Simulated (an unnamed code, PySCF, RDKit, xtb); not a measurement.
# Which structure has the formula Si2NH3IF?

Given the formula Si2NH3IF and nothing else, which arrangement of the atoms is the most stable in the gas at 298.15 K, and what are its properties?

The funnel: GFN2-xTB relaxations, single points with a density functional, relaxations at B3LYP-D3(BJ)/def2-SVP, harmonic vibrations, and a last energy at a higher level. All values are calculated.

6 further runs of the same task are left out: 6 set aside as unsound or not needed.

### Step 1. Drawing up candidates

A program enumerates the bonding patterns with one Lewis structure each (two rings at most, one unusual centre or charged pair), with their diastereomers. O–O, O–halogen and N–halogen bonds and N–N–N chains are not drawn. That gives 47 candidates.

c016 F[Si@H](I)N[SiH] (triplet); c139 N[Si@H](I)[Si]F; c171 F/[Si](I)=N/[SiH3]; c188 [NH3+][Si-](F)#[Si]I; c201 F[Si@@H]1[NH2+][Si-]1I; c228 N/[Si](I)=[SiH]/F; c230 F[Si@H](I)N[SiH]; c239 N=[Si](I)[SiH2]F; c246 N=[Si@H-](I)[SiH+]F; c253 F/[SiH]=[NH+]\[SiH-]I; c303 F[Si@]1(I)N[SiH2]1; c323 N[Si][Si@H](F)I (triplet); c335 N=[Si@H-](F)[SiH+]I; c398 N[Si][Si@H](F)I; c403 N=[Si](F)[SiH2]I; c451 F[Si@@H]1N[Si@@H]1I; c452 N/[SiH]=[Si](\F)I; c477 F[SiH2]N[Si]I (triplet); c539 F[Si@H](I)N=[SiH2]; c549 [NH3+][Si-](I)#[Si]F; c586 F[SiH2]/N=[SiH]\I; c595 N=[SiH][Si@H](F)I; c599 [NH3+]/[Si-]=[Si](\F)I; c610 N[Si@H](F)[Si]I (triplet); c626 N[Si@H](I)[Si]F (triplet); c633 F[Si@]1(I)[NH2+][SiH-]1; c673 F[Si@H]1N[Si@@H]1I; c691 N/[Si](I)=[SiH]\F; c700 F/[SiH]=N/[SiH2]I; c707 N[Si@](F)([SiH])I; c749 F/[Si](I)=[NH+]\[SiH2-]; c793 N=[Si@-](F)([SiH2+])I; c806 N[Si@](F)([SiH])I (triplet); c822 F[SiH2]/N=[SiH]/I; c825 N[Si@H](F)[Si]I; c829 N/[Si](F)=[SiH]/I; c832 F/[SiH]=N\[SiH2]I; c843 N/[SiH]=[Si](/F)I; c848 F[SiH2]N[Si]I; c877 F[Si]N[SiH2]I (triplet); and 7 more.

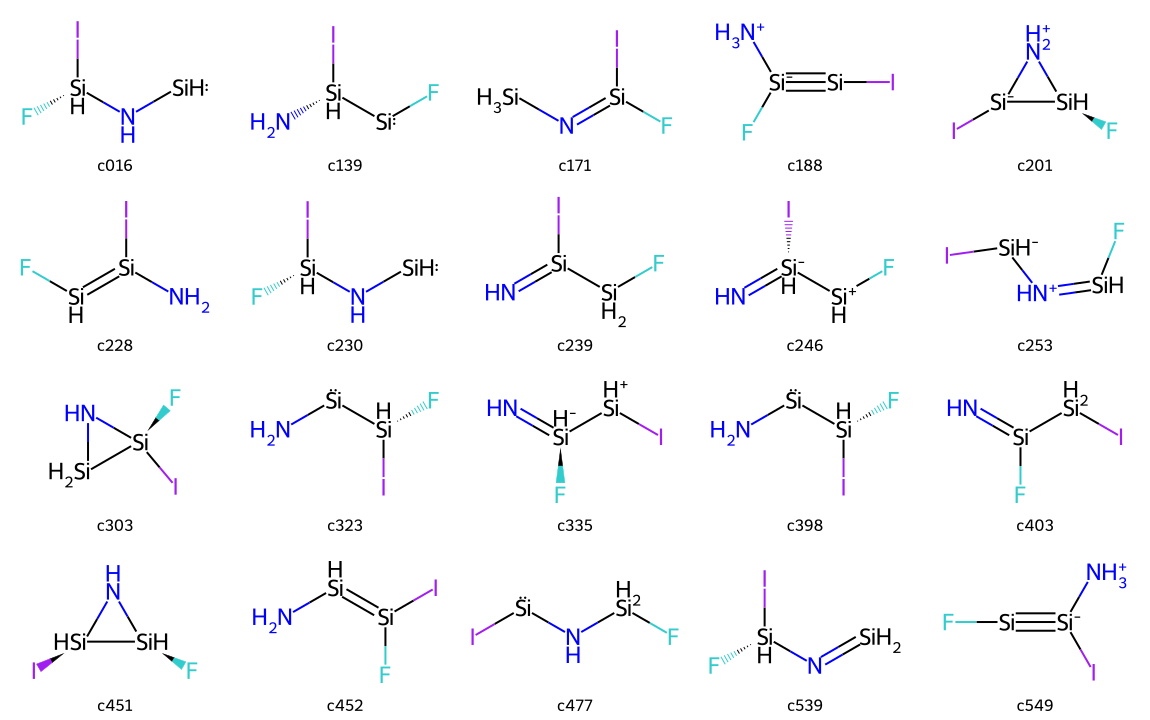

Structural formulas of the candidates (the first 20).

Candidates are built by distance geometry, with a force field where one applies, in up to four conformers (letters a to d). 1 start with atoms placed at random is added, to find patterns that the rules miss.

### Step 2. First filter: tight binding

All 92 starts are relaxed the same way. One of them, c253a (enumerated, embedded by distance geometry and MMFF94), in full:

start.xyz

```xyz
8
c253a
F     -1.167176    -1.663769     1.293649
I     -0.892460     3.372741     0.983377
N      0.477911     0.313231     1.545711
Si    -0.690207    -0.596298     2.327545
Si    -0.230616     1.111129     0.197768
H     -0.037638    -1.289362     3.425732
H      1.155824    -0.327010     1.168931
H      0.801537     1.256443    -0.811185
```

Run with:

```bash
xtb start.xyz --gfn 2 --opt
```

Standard output (excerpt; [...] marks lines left out):

```text
* xtb version 6.7.1
[...]
          :  # basis functions                  41          :
[...]
          :  # electrons                        30          :
[...]
          :  Hamiltonian                  GFN2-xTB          :
[...]
          :  net charge                          0          :
          :  unpaired electrons                  0          :
[...]
   *** convergence criteria satisfied after 29 iterations ***
[...]
   *** GEOMETRY OPTIMIZATION CONVERGED AFTER 25 ITERATIONS ***
[...]
   *** convergence criteria satisfied after 3 iterations ***
[...]
         ::                     SUMMARY                     ::
         :::::::::::::::::::::::::::::::::::::::::::::::::::::
         :: total energy             -16.544872400591 Eh    ::
         :: gradient norm              0.000556271215 Eh/a0 ::
         :: HOMO-LUMO gap              2.888415696373 eV    ::
         ::.................................................::
         :: SCC energy               -16.640203772091 Eh    ::
         :: -> isotropic ES            0.054076913796 Eh    ::
         :: -> anisotropic ES         -0.006212593766 Eh    ::
         :: -> anisotropic XC         -0.007688362716 Eh    ::
         :: -> dispersion             -0.006459282413 Eh    ::
         :: repulsion energy           0.095331371500 Eh    ::
         :: add. restraining           0.000000000000 Eh    ::
         :: total charge               0.000000000000 e     ::
         :::::::::::::::::::::::::::::::::::::::::::::::::::::
[...]
        15        2.0000           -0.3694854             -10.0542 (HOMO)
        16                         -0.2633381              -7.1658 (LUMO)
[...]
          | TOTAL ENERGY              -16.544872400591 Eh   |
          | GRADIENT NORM               0.000556271215 Eh/α |
          | HOMO-LUMO GAP               2.888415696373 eV   |
           -------------------------------------------------
[...]
```

### Step 3. Distinct minima at GFN2-xTB

92 of the 92 relaxations converged; 34 ended on a minimum already found. 58 distinct structures remain, the lowest 22 here:

```csv
label,start,SMILES after,spin,energy (kcal/mol),note
c539a,drawn,F[Si@H](I)N=[SiH2],singlet,0.0,
c700a,drawn,F/[SiH]=N/[SiH2]I,singlet,0.7,
c586a,drawn,F[SiH2]/N=[SiH]\I,singlet,3.3,
c586c,drawn,F[SiH2]/N=[SiH]\I,singlet,4.9,
c822a,drawn,F[SiH2]/N=[SiH]/I,singlet,5.3,
c848a,drawn,F[SiH2]N[Si]I,singlet,9.6,
c848c,drawn,F[SiH2]N[Si]I,singlet,10.8,
c938b,drawn,F[Si]N[SiH2]I,singlet,15.1,
c749a,drawn,F[Si]N[SiH2]I,singlet,15.5,bonds changed
c171a,drawn,F/[Si](I)=N/[SiH3],singlet,17.6,
c924a,drawn,F/[Si](I)=N\[SiH3],singlet,18.1,
c230b,drawn,F[Si@H](I)N[SiH],singlet,25.7,
c230c,drawn,F[Si@H](I)N[SiH],singlet,26.0,
c239a,drawn,N=[Si](I)[SiH2]F,singlet,29.1,
c595a,drawn,N=[SiH][Si@H](F)I,singlet,29.1,
c239b,drawn,N=[Si](I)[SiH2]F,singlet,29.4,
c595c,drawn,N=[SiH][Si@H](F)I,singlet,32.4,
c403b,drawn,N=[Si](F)[SiH2]I,singlet,32.9,
c335a,drawn,F[Si@H]1N[Si@@H]1I,singlet,35.3,bonds changed
c335c,drawn,F[Si@H]1N[Si@H]1I,singlet,36.8,bonds changed
c398b,drawn,N[Si][Si@H](F)I,singlet,37.2,
c201a,drawn,N[Si@H](F)[Si]I,singlet,39.2,bonds changed
```

GFN2-xTB has no spin polarisation, so it can't rank spin states and is rough for open shells.

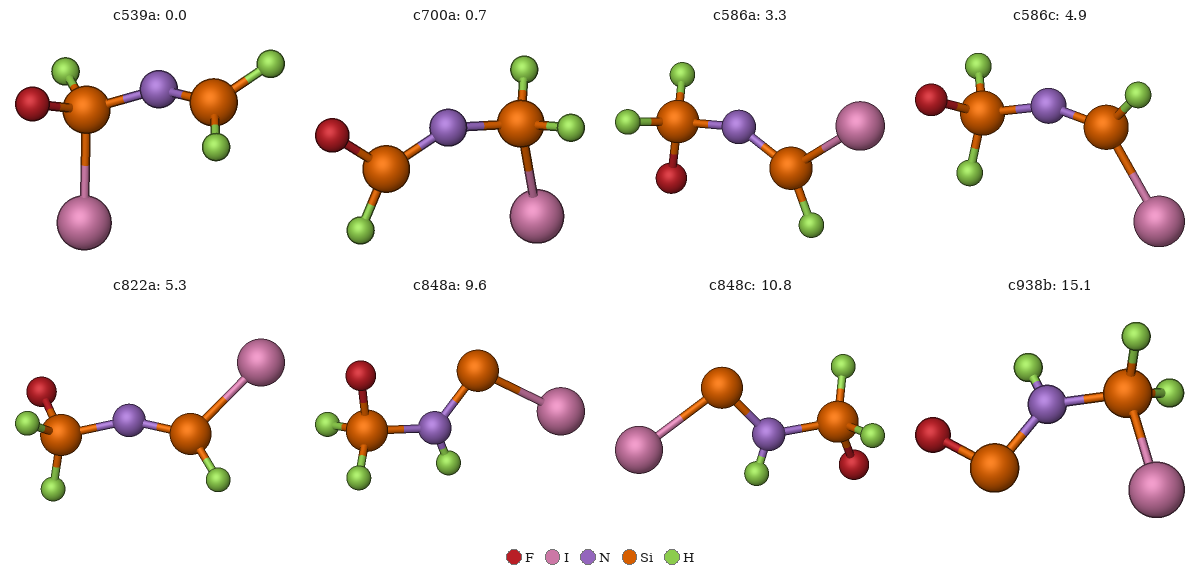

The 8 lowest minima that did not fall apart, with their GFN2-xTB energies in kcal/mol.

### Step 4. Single points on the low minima

A choice of the minima (the low ones first, few conformers of a pattern, up to a cap) and the lowest that fell apart get a single point at r2SCAN-D4/def2-SVP on the tight-binding geometry, and one at HF/STO-3G for comparison. The lowest singlets are also tried as triplets at the same geometry (label ending in t). The first, c539a:

input.yaml

```yaml
crystal:
  periodic: [false, false, false]
  atoms:
    - symbol: F
      position_ang: [-1.594828, 2.849791, -0.698840]
    - symbol: I
      position_ang: [-2.480345, -0.224552, -1.342776]
    - symbol: N
      position_ang: [0.353679, 1.121597, 0.113679]
    - symbol: Si
      position_ang: [-0.762921, 1.532081, -1.091926]
    - symbol: Si
      position_ang: [0.595499, 0.733521, 1.664638]
    - symbol: H
      position_ang: [-0.165678, 1.791561, -2.376829]
    - symbol: H
      position_ang: [1.969505, 0.416030, 2.018019]
    - symbol: H
      position_ang: [-0.340093, 0.640803, 2.782996]
basis:
  gaussian:
    orbitals: def2-SVP
hamiltonian:
  xc: {name: r2SCAN}
  dispersion: d4
scf:
  lower_state_search: "off"
```

Run with:

```bash
dft run input.yaml --threads 2 --pin off --max-ram 4350MiB --events-out events.jsonl --progress --plain --runs-dir runs
```

Standard output (excerpt; [...] marks lines left out):

```text
Warning: RAYON_NUM_THREADS=2 ignored (pool sized by the plan → 2); use --threads N
Functional definition: r2SCAN
  name "r2SCAN"
[...]
1202 factors; their error is unknown
[...]
mean field -28105.73474823 eV, -1032.8667012461 hartree, gradient 4.9e-6 eV, S^2 0.000000; 0 other end points of the search recorded, 0 dependent functions left out
reference -28105.73475836 eV, -1032.8667016183 hartree; 36, 36 occupied and 69, 69 virtual orbitals, 1202 factors
Total energy: -28105.79702970 eV, -1032.8689900479 hartree
Checks for a lower state left out: stability, starts, cluster_reference, orbital_swaps, neighbouring_geometries, increment
```

Wall time 2.2 s (2 threads of Arm Neoverse V1, shared host).

Relative energies in kcal/mol, each column from its lowest structure that stays in one piece:

```csv
label,SMILES,spin,GFN2-xTB,HF/STO-3G,r2SCAN-D4/def2-SVP
c848c,F[SiH2]N[Si]I,singlet,10.8,0.9,0.0
c848a,F[SiH2]N[Si]I,singlet,9.6,0.7,0.1
c938b,F[Si]N[SiH2]I,singlet,15.1,1.3,3.6
c749a,F[Si]N[SiH2]I,singlet,15.5,0.0,4.0
c586c,F[SiH2]/N=[SiH]\I,singlet,4.9,54.2,15.3
c539a,F[Si@H](I)N=[SiH2],singlet,0.0,53.1,15.4
c586a,F[SiH2]/N=[SiH]\I,singlet,3.3,54.6,16.9
c822a,F[SiH2]/N=[SiH]/I,singlet,5.3,56.2,17.1
c700a,F/[SiH]=N/[SiH2]I,singlet,0.7,54.8,17.3
c171a,F/[Si](I)=N/[SiH3],singlet,17.6,53.1,21.4
c924a,F/[Si](I)=N\[SiH3],singlet,18.1,57.5,22.7
c848ct,F[SiH2]N[Si]I,triplet,–,–,55.9
c938bt,F[Si]N[SiH2]I,triplet,–,–,70.0
```

### Step 5. Refinement at B3LYP-D3(BJ)/def2-SVP

6 candidates are relaxed at B3LYP-D3(BJ)/def2-SVP (chosen among the lowest in one piece). The first, c848c:

input.yaml

```yaml
basis:
  gaussian:
    orbitals: def2-SVP
crystal:
  periodic: [false, false, false]
  atoms:
    - symbol: F
      position_ang: [2.004406, 1.626618, 0.306940]
    - symbol: I
      position_ang: [4.534663, -0.495997, -4.335611]
    - symbol: "N"
      position_ang: [3.244158, 0.013122, -1.379929]
    - symbol: Si
      position_ang: [2.610802, 0.142402, 0.221795]
    - symbol: Si
      position_ang: [3.453162, -1.444186, -2.274032]
    - symbol: H
      position_ang: [3.655368, 0.088156, 1.228701]
    - symbol: H
      position_ang: [1.515058, -0.795807, 0.365736]
    - symbol: H
      position_ang: [3.539853, 0.893691, -1.781695]
magnetization:
  spin_polarized: false
  initial_magnetization: 0
scf:
  lower_state_search: off
hamiltonian:
  xc: {name: B3LYP}
  dispersion: d3bj
relax:
  f_tol: 0.003
```

Run with:

```bash
dft run input.yaml --threads 2 --pin off --max-ram 4350MiB --events-out events.jsonl --progress --plain --runs-dir runs
```

Standard output (excerpt; [...] marks lines left out):

```text
Warning: RAYON_NUM_THREADS=2 ignored (pool sized by the plan → 2); use --threads N
[...]
Functional definition: B3LYP
  name "B3LYP"
[...]
1177 factors; integrals over basis functions are off by at most 4.2e-4 eV
[...]
mean field -28110.26414899 eV, -1033.0331536540 hartree, gradient 3.6e-6 eV, S^2 0.000000; 0 other end points of the search recorded, 0 dependent functions left out
[...]
Atom 4 at     2.894886    -1.174920    -2.544936 Å, force    -0.002489    -0.002068     0.000621 eV/Å
Atom 5 at     3.636494     0.424693     1.255900 Å, force    -0.000379    -0.000008    -0.000143 eV/Å
Atom 6 at     1.773410    -1.011005     0.460424 Å, force     0.000010    -0.000105     0.000118 eV/Å
Atom 7 at     4.107545     0.658622    -1.561477 Å, force    -0.000740    -0.000929     0.000288 eV/Å
Dipole moment:     0.098625    -0.050701     0.381298 e Å
Checks for a lower state left out: stability, starts, cluster_reference, orbital_swaps, neighbouring_geometries, increment
```

Wall time 27 s (2 threads of Arm Neoverse V1, shared host).

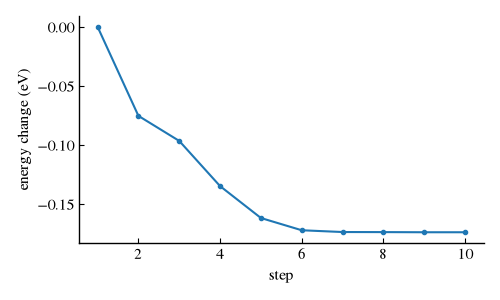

Energy along the run, all evaluated steps.

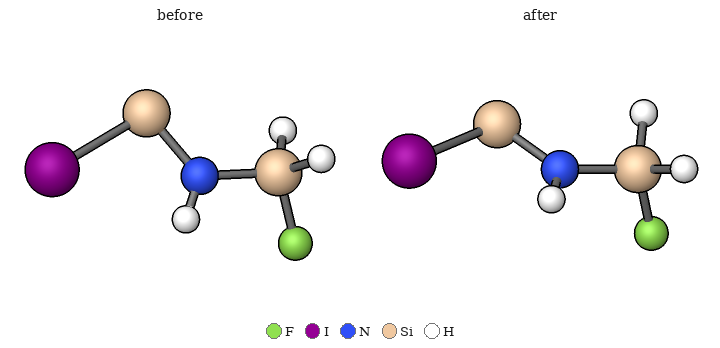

Before and after, at one scale.

After the run. Bond lengths: F1–Si4 1.626 Å, N3–Si4 1.748 Å, I2–Si5 2.542 Å, N3–Si5 1.743 Å, Si4–H6 1.482 Å, Si4–H7 1.481 Å, N3–H8 1.023 Å. Angles: F1–Si4–N3 110.4°, Si4–N3–Si5 125.3°, I2–Si5–N3 99.0°, F1–Si4–H6 106.8°, F1–Si4–H7 108.4°, N3–Si4–H6 110.0°, N3–Si4–H7 107.3°, Si4–N3–H8 115.9°, Si5–N3–H8 118.8°, H6–Si4–H7 113.9°.

### Step 6. The relaxed candidates

```csv
label,spin,r2SCAN-D4/def2-SVP (kcal/mol),"B3LYP-D3(BJ)/def2-SVP, relaxed (kcal/mol)",time
c848c,singlet,0.0,0.0,27 s
c848a,singlet,0.1,2.2,56 s
c749a,singlet,4.0,3.6,35 s
c938b,singlet,3.6,5.5,23 s
c586c,singlet,15.3,19.2,78 s
c539a,singlet,15.4,19.8,65 s
```

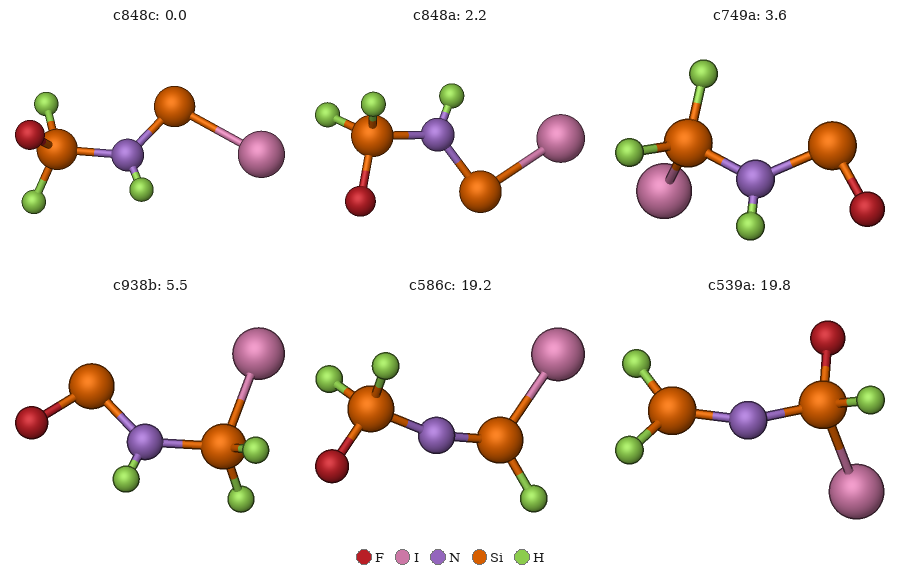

The relaxed structures, with energies at B3LYP-D3(BJ)/def2-SVP in kcal/mol.

### Step 7. Are they minima? Harmonic frequencies

The lowest few in one piece go on as finalists (c586c, c539a drop out). Harmonic vibrations at B3LYP-D3(BJ)/def2-SVP test each finalist and give the zero-point energy and the thermal terms. The first, c848c:

input.yaml

```yaml
crystal:
  periodic: [false, false, false]
  atoms:
    - {symbol: F, position_ang: [1.628823, 1.495780, 0.228729]}
    - {symbol: I, position_ang: [4.560889, -0.560716, -4.363747]}
    - {symbol: "N", position_ang: [3.353941, 0.002476, -1.344449]}
    - {symbol: Si, position_ang: [2.601481, 0.193069, 0.221461]}
    - {symbol: Si, position_ang: [2.894886, -1.174920, -2.544936]}
    - {symbol: H, position_ang: [3.636494, 0.424693, 1.255900]}
    - {symbol: H, position_ang: [1.773410, -1.011005, 0.460424]}
    - {symbol: H, position_ang: [4.107545, 0.658622, -1.561477]}
basis:
  gaussian: {orbitals: def2-SVP}
hamiltonian: {xc: {name: B3LYP}, dispersion: d3bj}
scf: {lower_state_search: off}
phonons: {}
```

Run with:

```bash
dft run input.yaml --threads 2 --pin off --max-ram 4350MiB --events-out events.jsonl --progress --plain --runs-dir runs
```

Standard output (excerpt; [...] marks lines left out):

```text
Warning: RAYON_NUM_THREADS=2 ignored (pool sized by the plan → 2); use --threads N
Functional definition: B3LYP
  name "B3LYP"
[...]
1181 factors; integrals over basis functions are off by at most 4.5e-4 eV
[...]
mean field -28110.44232923 eV, -1033.0397016572 hartree, gradient 3.7e-6 eV, S^2 0.000000; 0 other end points of the search recorded, 0 dependent functions left out
[...]
Atom 6 at     1.773410    -1.011005     0.460424 Å, force     0.000056    -0.000158     0.000091 eV/Å
Atom 7 at     4.107545     0.658622    -1.561477 Å, force    -0.000729    -0.000891     0.000282 eV/Å
Dipole moment:     0.098634    -0.050705     0.381293 e Å
Vibrations: 57.86 78.40 110.02 176.68 298.39 349.67 585.09 636.06 749.59 799.81 870.35 912.86 942.63 972.23 1145.83 2276.47 2287.62 3520.17 cm⁻¹, zero-point energy 1.039589 eV
Checks for a lower state left out: stability, starts, cluster_reference, orbital_swaps, neighbouring_geometries, increment
```

Wall time 1.7 min (2 threads of Arm Neoverse V1, shared host).

### Step 8. Zero-point energy and free-energy terms

At 298.15 K and 1 atm, ideal gas, rigid rotor and harmonic oscillator:

```csv
label,SMILES,spin,point group,lowest mode (cm⁻¹),zero-point (kcal/mol),G − E (kcal/mol)
c848c,F[SiH2]N[Si]I,singlet,C1,58,24.0,1.7
c848a,F[SiH2]N[Si]I,singlet,Cs,15,23.7,1.1
c749a,F[Si]N[SiH2]I,singlet,C1,50,23.5,1.2
c938b,F[Si]N[SiH2]I,singlet,Cs,24,23.3,1.0
```

Chiral structures get −RT ln 2 for their mirror image.

### Step 9. The final energy

Each finalist gets a single point at CCSD(T)/def2-SVP + MP2/def2-TZVPP - MP2/def2-SVP.

c848c, CCSD(T)/def2-SVP:

input.yaml, as its differences from that of step 7:

```diff
@@ -12,5 +12,6 @@
 basis:
-  gaussian: {orbitals: def2-SVP}
-hamiltonian: {xc: {name: B3LYP}, dispersion: d3bj}
-scf: {lower_state_search: off}
-phonons: {}
+  gaussian:
+    orbitals: def2-SVP
+correlation:
+  method: ccsd_t
+  frozen_orbitals: {"N": 1, F: 1, Si: 5, I: 4, H: 0}
```

Run with:

```bash
dft run input.yaml --threads 2 --pin off --max-ram 4350MiB --events-out events.jsonl --progress --plain --runs-dir runs
```

Standard output (excerpt; [...] marks lines left out):

```text
Warning: RAYON_NUM_THREADS=2 ignored (pool sized by the plan → 2); use --threads N
Functional definition: HF
  name "HF"
[...]
1092 factors; integrals over basis functions are off by at most 1.1e-3 eV
[...]
mean field -28027.17330510 eV, -1029.9796214620 hartree, gradient 2.3e-6 eV, S^2 0.000000; 0 other end points of the search recorded, 0 dependent functions left out
16 core orbitals not correlated: weight in the atoms' cores, before any rotation towards them, 1.000 or more for the frozen orbitals, at most 0.000 for the correlated occupied ones
reference -28027.17330510 eV, -1029.9796214620 hartree; 20, 20 occupied and 69, 69 virtual orbitals, 1092 factors
second order -17.50825445 eV of doubles, -0.00000000 eV of singles
cycle   1  -18.00698104 eV  change   -5.0e-1 eV  update   1.1e-1
[...]
cycle   9  -18.60440150 eV  change   -2.4e-5 eV  update   4.4e-5
perturbative correction -0.48449211 eV, -0.0178047568 hartree
Total energy: -28046.26219872 eV, -1030.6811253635 hartree
```

Wall time 11 s (2 threads of Arm Neoverse V1, shared host).

### Step 10. c848c at MP2/def2-TZVPP

input.yaml

```yaml
basis:
  gaussian:
    orbitals: def2-TZVPP
crystal:
  periodic: [false, false, false]
  atoms:
    - symbol: F
      position_ang: [1.628823, 1.495780, 0.228729]
    - symbol: I
      position_ang: [4.560889, -0.560716, -4.363747]
    - symbol: N
      position_ang: [3.353941, 0.002476, -1.344449]
    - symbol: Si
      position_ang: [2.601481, 0.193069, 0.221461]
    - symbol: Si
      position_ang: [2.894886, -1.174920, -2.544936]
    - symbol: H
      position_ang: [3.636494, 0.424693, 1.255900]
    - symbol: H
      position_ang: [1.773410, -1.011005, 0.460424]
    - symbol: H
      position_ang: [4.107545, 0.658622, -1.561477]
total_charge: 0
magnetization:
  spin_polarized: false
  initial_magnetization: 0
correlation:
  method: mp2
  frozen_orbitals: {"N": 1, F: 1, Si: 5, I: 4, H: 0}
```

Run with:

```bash
dft run input.yaml --threads 2 --pin off --max-ram 4350MiB --events-out events.jsonl --progress --plain --runs-dir runs
```

Standard output (excerpt; [...] marks lines left out):

```text
Warning: RAYON_NUM_THREADS=2 ignored (pool sized by the plan → 2); use --threads N
Functional definition: HF
  name "HF"
[...]
1601 factors; integrals over basis functions are off by at most 8.5e-4 eV
[...]
mean field -28038.57864628 eV, -1030.3987600197 hartree, gradient 2.0e-6 eV, S^2 0.000000; 0 other end points of the search recorded, 0 dependent functions left out
16 core orbitals not correlated: weight in the atoms' cores, before any rotation towards them, 1.000 or more for the frozen orbitals, at most 0.000 for the correlated occupied ones
reference -28038.57864628 eV, -1030.3987600197 hartree; 20, 20 occupied and 202, 202 virtual orbitals, 1601 factors
second order -31.90702546 eV of doubles, -0.00000000 eV of singles
Total energy: -28070.48567174 eV, -1031.5713215779 hartree
```

Wall time 7.5 s (2 threads of Arm Neoverse V1, shared host); peak memory 0.62 GiB.

(Part 1 of 2 ends here.)
